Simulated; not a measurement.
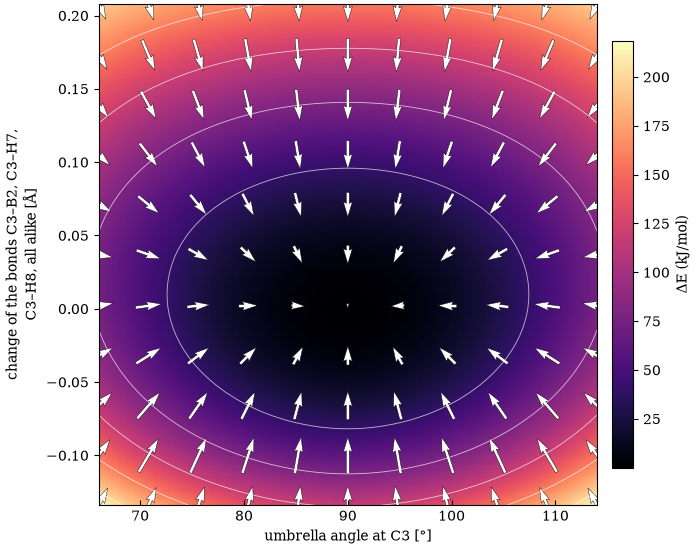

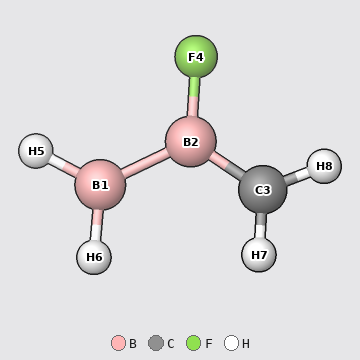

Energy landscape of CH4B2F, SMILES BB([CH2-])F, charge −1. 
- Coordinates scanned: (1) umbrella angle at C3 (between each of its bonds and their common axis; 90 is planar); (2) change of the bonds C3–B2, C3–H7, C3–H8, all alike.
- Nothing is relaxed (all other coordinates rigid).
- Grid: 11 × 11 points.
- Points are written as (first, second).
- Energies: kJ/mol, counted from the relaxed molecule at the same level.
- Computed with RKS wB97X-V/def2-SVPD.

Drawn: a smooth colour map with a few white contour lines, arrows along the force (downhill), their lengths compressed. Between grid points the surface is interpolated. The second picture is the structure at the lowest point.

> Where are the wells?

The lowest grid point is at (90.0°, 0.002 Å), 0 kJ/mol from the relaxed molecule at the same level. No other kind of well shows on this grid. The highest grid point, (66.0°, −0.134 Å), lies 218 kJ/mol above the lowest. Round the minimum the two coordinates are nearly uncoupled.

Time for the 121 points that were run: 42 min on 1 thread of Arm Neoverse N1, with other jobs on the host.
